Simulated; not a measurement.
**Zr2CO2 MXene, 4 layers (80 atoms): cost and accuracy of settings**

Aim: see how far forces, energy and gap of Zr2CO2 MXene, 4 layers (80 atoms) move when the settings change, and what each change costs. A setting counts as converged where the r.m.s. difference of forces stays under 1 % of the r.m.s. force.

Method: Kohn-Sham DFT, PBE+D3(BJ), PAW (set soft_2), plane waves.

## 1. Set-up

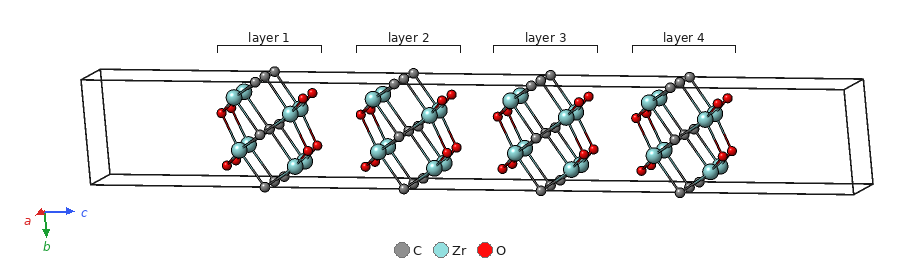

The starting structure, seen from the side, with the c axis across the page (carbon grey, zirconium light teal, oxygen red). Some periodic images of atoms are drawn too.

The cell holds 80 atoms: 16 C, 32 Zr and 32 O. Cell: a = 6.752 Å, b = 6.752 Å, c = 40.780 Å, α = 90.0°, β = 90.0°, γ = 120.0°. It derives from Zr2CO2 (Zr2CO2 MXene). 4 layers of Zr2CO2 MXene (a = 3.31 Å), 2 x 2 cells, biaxial strain +2 %, every second layer slid by 0.000 of a1 + 2 a2; facing planes 2.84, 2.72, 2.82 Å apart; 14 Å of vacuum. Regions: layer 1, 20 atoms (4 C, 8 Zr and 8 O); layer 2, 20 atoms (4 C, 8 Zr and 8 O); layer 3, 20 atoms (4 C, 8 Zr and 8 O); layer 4, 20 atoms (4 C, 8 Zr and 8 O). Vacuum lies along c.

Before any run, some limits are plain. The cell is under 6 Å thick along two periodic directions, so every atom has periodic images of itself close by, which move with it.

## 2. Plane-wave single point

This run is the reference for what follows, at a cutoff of 420 eV.

The input, input.yaml:

```yaml
crystal:
  lattice:
    - [6.7524, 0.0, 0.0]
    - [-3.3762, 5.84775, 0.0]
    - [0.0, 0.0, 40.78]
  atoms:
    - { symbol: C, position: [0.00404, 0.00017, 0.22835] }
    - { symbol: Zr, position: [0.16704, 0.33497, 0.26193] }
    - { symbol: Zr, position: [0.33202, 0.1635, 0.19448] }
    - { symbol: O, position: [0.33551, 0.16654, 0.28419] }
    - { symbol: O, position: [0.16881, 0.33586, 0.17151] }
    - { symbol: C, position: [0.00351, 0.50165, 0.2282] }
    - { symbol: Zr, position: [0.16715, 0.83519, 0.26144] }
    - { symbol: Zr, position: [0.33121, 0.66489, 0.19415] }
    - { symbol: O, position: [0.33593, 0.66698, 0.28433] }
    - { symbol: O, position: [0.16337, 0.83428, 0.17136] }
    - { symbol: C, position: [0.49751, 0.99558, 0.2283] }
    - { symbol: Zr, position: [0.6677, 0.33459, 0.26154] }
    - { symbol: Zr, position: [0.83174, 0.16714, 0.19407] }
    - { symbol: O, position: [0.83438, 0.1682, 0.28441] }
    - { symbol: O, position: [0.66602, 0.33446, 0.17153] }
    - { symbol: C, position: [0.49717, 0.49893, 0.22794] }
    - { symbol: Zr, position: [0.66697, 0.83423, 0.26152] }
    - { symbol: Zr, position: [0.83586, 0.66864, 0.19466] }
    - { symbol: O, position: [0.83563, 0.66683, 0.28463] }
    - { symbol: O, position: [0.66606, 0.83417, 0.17211] }
    - { symbol: C, position: [0.99932, 0.00106, 0.41044] }
    - { symbol: Zr, position: [0.16655, 0.33209, 0.44427] }
    - { symbol: Zr, position: [0.33832, 0.16875, 0.37657] }
    - { symbol: O, position: [0.3311, 0.16528, 0.46665] }
    - { symbol: O, position: [0.16821, 0.33432, 0.35418] }
    - { symbol: C, position: [0.00245, 0.50316, 0.41034] }
    - { symbol: Zr, position: [0.1682, 0.83495, 0.44432] }
    - { symbol: Zr, position: [0.33239, 0.6667, 0.37668] }
    - { symbol: O, position: [0.33379, 0.66827, 0.4668] }
    - { symbol: O, position: [0.16543, 0.83149, 0.35355] }
    - { symbol: C, position: [0.5011, 0.00124, 0.41046] }
    - { symbol: Zr, position: [0.66522, 0.33117, 0.44395] }
    - { symbol: Zr, position: [0.83564, 0.16572, 0.37638] }
    - { symbol: O, position: [0.83473, 0.16965, 0.46664] }
    - { symbol: O, position: [0.66523, 0.33266, 0.35389] }
    - { symbol: C, position: [0.49965, 0.50014, 0.4104] }
    - { symbol: Zr, position: [0.66684, 0.83411, 0.44408] }
    - { symbol: Zr, position: [0.83301, 0.66771, 0.37694] }
    - { symbol: O, position: [0.83546, 0.66831, 0.46707] }
    - { symbol: O, position: [0.66487, 0.82846, 0.35393] }
    - { symbol: C, position: [0.99981, 0.00213, 0.59003] }
    - { symbol: Zr, position: [0.16633, 0.33536, 0.62304] }
    - { symbol: Zr, position: [0.33231, 0.16612, 0.55683] }
    - { symbol: O, position: [0.3352, 0.16705, 0.64627] }
    - { symbol: O, position: [0.16737, 0.33307, 0.53344] }
    - { symbol: C, position: [0.99978, 0.5004, 0.58992] }
    - { symbol: Zr, position: [0.16479, 0.8338, 0.62335] }
    - { symbol: Zr, position: [0.33586, 0.66663, 0.55621] }
    - { symbol: O, position: [0.33681, 0.66889, 0.64645] }
    - { symbol: O, position: [0.16558, 0.83403, 0.53344] }
    - { symbol: C, position: [0.50258, 0.00105, 0.58997] }
    - { symbol: Zr, position: [0.66503, 0.33369, 0.62305] }
    - { symbol: Zr, position: [0.83208, 0.16468, 0.5566] }
    - { symbol: O, position: [0.83558, 0.16935, 0.64616] }
    - { symbol: O, position: [0.66712, 0.33436, 0.53345] }
    - { symbol: C, position: [0.50152, 0.50295, 0.5899] }
    - { symbol: Zr, position: [0.66344, 0.82998, 0.62355] }
    - { symbol: Zr, position: [0.83071, 0.66557, 0.5564] }
    - { symbol: O, position: [0.83484, 0.66636, 0.64631] }
    - { symbol: O, position: [0.66822, 0.83158, 0.53343] }
    - { symbol: C, position: [0.00078, 0.00289, 0.77226] }
    - { symbol: Zr, position: [0.16546, 0.33206, 0.80531] }
    - { symbol: Zr, position: [0.33608, 0.17063, 0.73857] }
    - { symbol: O, position: [0.33357, 0.16522, 0.82844] }
    - { symbol: O, position: [0.16499, 0.33403, 0.71563] }
    - { symbol: C, position: [0.00056, 0.49811, 0.77171] }
    - { symbol: Zr, position: [0.16658, 0.83207, 0.80581] }
    - { symbol: Zr, position: [0.33358, 0.66752, 0.73901] }
    - { symbol: O, position: [0.3368, 0.66827, 0.82777] }
    - { symbol: O, position: [0.16578, 0.83007, 0.71549] }
    - { symbol: C, position: [0.50117, 0.00191, 0.77208] }
    - { symbol: Zr, position: [0.66608, 0.3362, 0.80525] }
    - { symbol: Zr, position: [0.8319, 0.16617, 0.73818] }
    - { symbol: O, position: [0.83219, 0.16602, 0.82803] }
    - { symbol: O, position: [0.66543, 0.33157, 0.71491] }
    - { symbol: C, position: [0.50245, 0.49967, 0.77168] }
    - { symbol: Zr, position: [0.66781, 0.83435, 0.80599] }
    - { symbol: Zr, position: [0.83633, 0.66926, 0.73823] }
    - { symbol: O, position: [0.83647, 0.66944, 0.82837] }
    - { symbol: O, position: [0.66664, 0.83308, 0.71548] }
kpoints:
  mp_grid: { grid: [2, 2, 1] }
hamiltonian:
  xc: pbe
  dispersion: d3bj
scf:
  occupations: { method: fermi_dirac, width: 0.025 }
output:
  forces: true
  populations: true
  dos:
    method: { smearing: { sigma: 0.08 } }
    de: 0.1
    projected:
      site_lists:
        C: [C]
        O: [O]
        Zr: [Zr]
        layer_1: [0, 1, 2, 3, 4, 5, 6, 7, 8, 9, 10, 11, 12, 13, 14, 15, 16, 17, 18, 19]
        layer_2: [20, 21, 22, 23, 24, 25, 26, 27, 28, 29, 30, 31, 32, 33, 34, 35, 36, 37, 38, 39]
        layer_3: [40, 41, 42, 43, 44, 45, 46, 47, 48, 49, 50, 51, 52, 53, 54, 55, 56, 57, 58, 59]
        layer_4: [60, 61, 62, 63, 64, 65, 66, 67, 68, 69, 70, 71, 72, 73, 74, 75, 76, 77, 78, 79]
  eigenvalues: true
  bader: true
  write_density: true
  write_potential: true
  volumetric_format: npy
  elf: true
```

Command:

```sh
> dft run input.yaml --threads 4 --pin off --max-ram 8192MiB --backend cpu --events-out ev --progress --plain --runs-dir out
```

Numbers of over 12 decimals in the logs are rounded to 6 here.

What it wrote:

```text
Engine: dft, aarch64-unknown-linux-gnu
Pseudopotentials: kind: paw
Pseudopotential: C, paw, valence charge 4, recommended cutoff 420 eV (normal), C.paw
Pseudopotential: Zr, paw, valence charge 12, recommended cutoff 420 eV (normal), Zr.paw
Pseudopotential: O, paw, valence charge 6, recommended cutoff 420 eV (normal), O.paw
[... 5 lines on functional and potentials left out ...]
Crystal: 80 atoms, lattice volume = 1610.253 Å³
Basis set: ecut = 420 eV, 31517 PW (Γ), exchange–correlation on 96×96×576 points (8 copies of the dense FFT grid, shifted against one another)
Bands: 400, of which v1, the nominal top of the filled ones, is band 320 counted from 1 (319 counted from 0)
Symmetry: 1 space group operations
Space group: P1 (ITA 1), of the structure as read, at distance tolerance 1.2e-4 Å
k-points: 4
[... 7 lines on functional and potentials left out ...]
Initial density: superposition of atomic densities (neutral atoms: chi_scale 0, normalization atom), corrected by the library's trained network
Initial wavefunctions: pseudopotential atomic-orbital guess
Functional: x = pbe(κ = 0.804, μ = 0.219515), c = pbe(β = 0.066725)
SCF iter   1: F=—  HF=-156171.400615 eV  |F-HF|=—  |Δ(HF+E_count)|=         —  Δρ=5.54e-3  dr2=8.17e-1  ethr=1.77e-3  ⟨swp⟩=5.5  Hψ=6051  notcnv=0  defer=145
preconditioner: auto → Resta (q_TF=auto, 2.339 Å⁻¹)  ε∞=4.9  [insulator: Δε(μ)=0.978 eV  Ē_g=9.208 eV  σ=0.025 eV  W_gap=1.00  n_scr=384 (ndim 8)  ℏωp=18.1 eV  f_vac=0.313  D(μ)=0.00/eV (n_scr^D=0)  ε∞_Penn≈4.9  vacuum switching on, ρ_ref=6.1e-3 e/Å³]
SCF iter   2: F=—  HF=-156171.269942 eV  |F-HF|=—  |Δ(HF+E_count)|=   1.31e-1  Δρ=2.14e-3  dr2=6.51e-2  ethr=1.28e-4  ⟨swp⟩=2.0  Hψ=2520  notcnv=0  defer=280
SCF iter   3: F=—  HF=-156171.263182 eV  |F-HF|=—  |Δ(HF+E_count)|=   6.76e-3  Δρ=1.10e-3  dr2=2.26e-2  ethr=1.02e-5  ⟨swp⟩=2.0  Hψ=1960  notcnv=0  defer=280
SCF iter   4: F=—  HF=-156171.264066 eV  |F-HF|=—  |Δ(HF+E_count)|=   8.84e-4  Δρ=7.23e-4  dr2=1.21e-2  ethr=3.53e-6  ⟨swp⟩=2.5  Hψ=2347  notcnv=0  defer=280
SCF iter   5: F=—  HF=-156171.262430 eV  |F-HF|=—  |Δ(HF+E_count)|=   1.64e-3  Δρ=1.68e-4  dr2=4.95e-4  ethr=1.89e-6  ⟨swp⟩=2.0  Hψ=2073  notcnv=0  defer=280
SCF iter   6: F=—  HF=-156171.262532 eV  |F-HF|=—  |Δ(HF+E_count)|=   1.01e-4  Δρ=1.37e-4  dr2=4.83e-4  ethr=7.74e-8  ⟨swp⟩=3.0  Hψ=2380  notcnv=0  defer=280
SCF iter   7: F=—  HF=-156171.262487 eV  |F-HF|=—  |Δ(HF+E_count)|=   4.47e-5  Δρ=4.30e-5  dr2=3.98e-5  ethr=7.55e-8  ⟨swp⟩=2.0  Hψ=2060  notcnv=0  defer=280
SCF iter   8: F=—  HF=-156171.262585 eV  |F-HF|=—  |Δ(HF+E_count)|=   9.82e-5  Δρ=1.41e-5  dr2=5.53e-6  ethr=6.22e-9  ⟨swp⟩=2.2  Hψ=2042  notcnv=0  defer=279
SCF iter   9: F=—  HF=-156171.262586 eV  |F-HF|=—  |Δ(HF+E_count)|=   5.07e-7  Δρ=1.11e-5  dr2=2.37e-6  ethr=8.64e-10  ⟨swp⟩=2.2  Hψ=2085  notcnv=0  defer=279
SCF iter  10: F=—  HF=-156171.262585 eV  |F-HF|=—  |Δ(HF+E_count)|=   4.12e-7  Δρ=3.64e-6  dr2=2.84e-7  ethr=3.71e-10  ⟨swp⟩=2.5  Hψ=2074  notcnv=0  defer=279
SCF iter  11: F=—  HF=-156171.262585 eV  |F-HF|=—  |Δ(HF+E_count)|=   1.19e-8  Δρ=2.38e-6  dr2=1.32e-7  ethr=1.56e-11  ⟨swp⟩=21.2  Hψ=13882  notcnv=0
SCF iter  12: F=-156171.262585 eV  HF=-156171.262585 eV  |F-HF|=6.14e-9  |Δ(HF+E_count)|=   1.67e-8  Δρ=7.81e-7  dr2=1.58e-8  ethr=1.56e-11  ⟨swp⟩=9.2  Hψ=10207  notcnv=0
SCF 1 converged in 12 iterations: F = -156171.262585 eV  dr2 = 1.58e-8
  greatest PAW one-centre occupation: 0.995 electrons in one spin orbital (limit 2), on the Zr atom at site 76 (counted from 0), in its partial waves of l = 0
WARN: The output density's exchange-correlation potential varies sharply where the density is thin. Do not read a vacuum level from v_tot or v_xc, or from such a field of the output density. On a cell that repeats whose density bears no net charge and no dipole along the vacuum's axis use v_es (v_loc + v_h of the components); [...]
SCF converged after 12 iterations
Free energy (F): -156171.262585 eV
Harris-Foulkes:  -156171.262585 eV  (|F-HF|=6.14e-9)
Internal energy: -156171.262585 eV  (E = F + TS)
E sigma→0 (E₀):  -156171.262585 eV
Entropy (-TS):   -0.000000 eV (-0.000 meV/atom)
Fermi energy:    6.414270 eV
--- Per-component energies (eV) ---
  E_band       = -6791.649807
  E_kinetic    = 17629.870431
  E_local      = -553646.018183  (includes V_loc(G=0)·N_el)
  E_nonlocal   = 4402.931473
  E_hartree    = 269339.276978
  E_xc         = -8330.031379
  E_vxc        = -10107.604329  (∫ρ·V_xc dr)
  E_paw        = -101119.030896  (= ΣΔE_a)
  E_vpaw       = -3749.442251  (= ΣTr[D̂ρ^β])
  E_aug_tail   = 0.078217  (compensation charges beyond the density's cutoff)
  E_ewald      = 215571.007846
  E_disp       = -19.347072  (pairwise vdW)
  E_smearing   = -0.000000  (= −TS)
  E_closure    = -0.000000  (closes the sum)
  Σ components = -156171.262585   (vs F -156171.262585, Δ=0.00e0)
--- Forces (eV/Å), atoms counted from 1 ---
  atom   1  C     -0.22908681    -0.05117405    -0.20054193
  atom   2  Zr     0.16242229     0.02944335     0.74305682
  atom   3  Zr    -0.11463592     0.36680337    -0.59615242
  atom   4  O     -0.04832030     0.09912792    -0.47413329
  atom   5  O     -0.12820040    -0.22721161     0.58825343
  atom   6  C     -0.23441742    -0.14777641    -0.19762481
  atom   7  Zr     0.08610300    -0.07212583     1.05372453
  atom   8  Zr     0.19116132    -0.04794596    -0.43849745
  atom   9  O     -0.02026900    -0.00792034    -0.50784198
  atom  10  O      0.16235029    -0.06139563     0.56777140
  atom  11  C      0.11849890     0.37504728    -0.27295519
  atom  12  Zr    -0.08575546     0.04074047     0.95389835
  atom  13  Zr     0.06506937     0.03487304    -0.54170900
  atom  14  O     -0.02602582    -0.05009255    -0.59532137
[...]
atom  79  O     -0.08029987    -0.13227103    -0.53612257
  atom  80  O      0.06726326    -0.00302341     0.71348675
  max |Σ_I F_I| component: 6.14e-5 eV/Å
--- Band table (eV) ---
  k-point 0: bands = ["-42.9231", "-42.9015", "-42.8910", "-42.8740", [... 384 levels ...], "10.0504", "10.0574", "10.0652", "10.0692", "10.0768", "10.0870", "10.0936", "10.1011", "10.1135", "10.1261", "10.1301", "10.1519"]
[...]
--- Löwdin populations: 80 sites ---
  site symbol       q [e]
     0      C      4.9263
     1     Zr     10.7990
     2     Zr     10.8016
[...]
79      O      6.6526
  spilling = 0.004104 (of n_electrons = 640.000000)
--- Bader charges: 80 sites ---
  site symbol  charge [e]  shift [e]
     0      C     -2.0058     0.0013
     1     Zr      2.2816     0.0006
     2     Zr      2.2689     0.0006
[...]
79      O     -1.2697     0.0000
  estimated error of the sums over rays = 6.5e-4 e
```

Run time: 4.7 min. Hardware: 4 threads of Arm Neoverse V2, shared host; peak memory 6.6 GiB.

The column dr2 measures how far the density is from self-consistency, as an energy; F and HF (Harris–Foulkes) agree once it is small.

The program notes that it cut back its work space to fit the memory limit and the exchange-correlation potential is rough where the density is thin.

Read from the output:

| Item | Value |
| --- | --- |
| free energy | -156171.2626 eV |
| free energy per atom | -1952.1408 eV/atom |
| SCF cycles | 12 |
| r.m.s. force component | 0.4174 eV/Å |
| longest force | 1.348 eV/Å |
| Fermi energy | 6.414 eV |
| gap (highest filled to lowest empty level) | 0.7453 eV |
| potential in mid-vacuum, over the Fermi level | 5.035 eV |
| potential 4.5 Å over the upper face | 5.018 eV |
| potential 4.5 Å under the lower face | 5.054 eV |
| spilling of the projection | 0.004104 |

The r.m.s. force component of 0.42 eV/Å sets the scale for the differences below.

## 3. Dispersion D4

One dispersion term is swapped for another; the reference holds D3(BJ). Such a term doesn't depend on the density, so the levels stay.

This step: Kohn-Sham DFT, PBE+D4, PAW (set soft_2), plane waves.

input.yaml: that of step 2 with these lines changed.

```diff
@@ -11,3 +11,3 @@
   xc: pbe
-  dispersion: d3bj
+  dispersion: d4
 scf:
@@ -16,5 +16,5 @@
   forces: true
-  populations: true
+  populations: intrinsic
   dos:
-    method: { smearing: { sigma: 0.08 } }
+    method: { smearing: { sigma: 0.1 } }
     de: 0.1
@@ -30,6 +30 @@
   eigenvalues: true
-  bader: true
-  write_density: true
-  write_potential: true
-  volumetric_format: npy
-  elf: true
```

What it wrote:

```text
[...]
Crystal: 80 atoms, lattice volume = 1610.253 Å³
Basis set: ecut = 420 eV, 31517 PW (Γ), exchange–correlation on 96×96×576 points (8 copies of the dense FFT grid, shifted against one another)
Bands: 400, of which v1, the nominal top of the filled ones, is band 320 counted from 1 (319 counted from 0)
Symmetry: 1 space group operations
[...]
k-points: 4
[...]
SCF iter   1: F=—  HF=-156165.963254 eV  |F-HF|=—  |Δ(HF+E_count)|=         —  Δρ=5.54e-3  dr2=8.17e-1  ethr=1.77e-3  ⟨swp⟩=5.5  Hψ=6051  notcnv=0  defer=145
[...]
SCF iter  11: F=—  HF=-156165.825224 eV  |F-HF|=—  |Δ(HF+E_count)|=   1.19e-8  Δρ=2.38e-6  dr2=1.32e-7  ethr=1.56e-11  ⟨swp⟩=15.2  Hψ=7775  notcnv=0
SCF iter  12: F=-156165.825224 eV  HF=-156165.825224 eV  |F-HF|=6.11e-9  |Δ(HF+E_count)|=   1.69e-8  Δρ=7.79e-7  dr2=1.58e-8  ethr=1.56e-11  ⟨swp⟩=4.0  Hψ=3952  notcnv=0
SCF 1 converged in 12 iterations: F = -156165.825224 eV  dr2 = 1.58e-8
[...]
SCF converged after 12 iterations
Free energy (F): -156165.825224 eV
[...]
Internal energy: -156165.825224 eV  (E = F + TS)
E sigma→0 (E₀):  -156165.825224 eV
Entropy (-TS):   -0.000000 eV (-0.000 meV/atom)
Fermi energy:    6.414271 eV
[...]
Σ components = -156165.825224   (vs F -156165.825224, Δ=0.00e0)
--- Forces (eV/Å), atoms counted from 1 ---
  atom   1  C     -0.22725135    -0.05308026    -0.20124836
  atom   2  Zr     0.16213123     0.03040000     0.75051916
  atom   3  Zr    -0.11602316     0.36686793    -0.65681035
  atom   4  O     -0.04857358     0.09888900    -0.51592417
[...]
atom  80  O      0.06789886    -0.00185536     0.75550191
  max |Σ_I F_I| component: 2.27e-5 eV/Å
--- Band table (eV) ---
[...]
--- intrinsic populations: 80 sites ---
  site symbol       q [e]
     0      C      4.9783
     1     Zr     10.8146
     2     Zr     10.8178
[...]
79      O      6.6931
  spilling = 0.000000 (of n_electrons = 640.000000)
```

It took 2.1 min on 4 threads; peak memory 6.6 GiB; 8 min of CPU time.

Forces differ from the reference by 20 meV/Å r.m.s., 4.7 % of their size.

## 4. Functional BLYP+D3(BJ)

BLYP pairs Becke exchange with LYP correlation, a common choice for molecules and liquids; it tends to underbind solids. Besides, the parameters of the dispersion term change with the functional.

This step: Kohn-Sham DFT, BLYP+D3(BJ), PAW (set soft_2), plane waves.

input.yaml: that of step 3 with these lines changed.

```diff
@@ -10,4 +10,4 @@
 hamiltonian:
-  xc: pbe
-  dispersion: d4
+  xc: blyp
+  dispersion: d3bj
 scf:
@@ -16,3 +16,3 @@
   forces: true
-  populations: intrinsic
+  populations: true
   dos:
```

What it wrote:

```text
[...]
Crystal: 80 atoms, lattice volume = 1610.253 Å³
Basis set: ecut = 420 eV, 31517 PW (Γ), exchange–correlation on 96×96×576 points (8 copies of the dense FFT grid, shifted against one another)
Bands: 400, of which v1, the nominal top of the filled ones, is band 320 counted from 1 (319 counted from 0)
Symmetry: 1 space group operations
[...]
k-points: 4
[...]
SCF iter   1: F=—  HF=-156687.864544 eV  |F-HF|=—  |Δ(HF+E_count)|=         —  Δρ=2.07e-2  dr2=7.27e0  ethr=1.77e-3  ⟨swp⟩=5.0  Hψ=6003  notcnv=0  defer=148
[...]
SCF iter  11: F=—  HF=-156686.188362 eV  |F-HF|=—  |Δ(HF+E_count)|=   9.53e-8  Δρ=2.80e-6  dr2=2.07e-7  ethr=1.20e-10  ⟨swp⟩=3.0  Hψ=2208  notcnv=0  defer=284
SCF iter  12: F=-156686.188362 eV  HF=-156686.188362 eV  |F-HF|=1.49e-8  |Δ(HF+E_count)|=   1.20e-8  Δρ=1.37e-6  dr2=4.38e-8  ethr=1.56e-11  ⟨swp⟩=12.8  Hψ=7930  notcnv=0
SCF 1 converged in 12 iterations: F = -156686.188362 eV  dr2 = 4.38e-8
[...]
SCF converged after 12 iterations
Free energy (F): -156686.188362 eV
[...]
Internal energy: -156686.188362 eV  (E = F + TS)
E sigma→0 (E₀):  -156686.188362 eV
Entropy (-TS):   -0.000000 eV (-0.000 meV/atom)
Fermi energy:    6.740189 eV
[...]
Σ components = -156686.188362   (vs F -156686.188362, Δ=0.00e0)
--- Forces (eV/Å), atoms counted from 1 ---
  atom   1  C     -0.23836950    -0.05265050    -0.20267612
  atom   2  Zr     0.16619869     0.02806289     1.00518053
  atom   3  Zr    -0.11759080     0.38096763    -0.71301019
  atom   4  O     -0.05120344     0.10328991    -0.32708347
[...]
atom  80  O      0.06519667    -0.00608456     0.57197186
  max |Σ_I F_I| component: 4.97e-5 eV/Å
--- Band table (eV) ---
[...]
--- Löwdin populations: 80 sites ---
  site symbol       q [e]
     0      C      4.9575
     1     Zr     10.7728
     2     Zr     10.7763
[...]
79      O      6.6695
  spilling = 0.003782 (of n_electrons = 640.000000)
```

It took 2 min on 4 threads; peak memory 6.5 GiB; 7.9 min of CPU time.

Forces differ from the reference by 97 meV/Å r.m.s., 23 % of their size; the gap by +0.058 eV.

[end of part 1 of 3]

[Logs are printed without paths, hosts, clocks, repeated set-up lines and the standing remarks that a program may print on its own settings, such as how far it seeks lower states.]

[Hosts, paths, dates, database ids (printed as entryN), source tags and the programs' standing remarks are cut or masked in the printed files.]
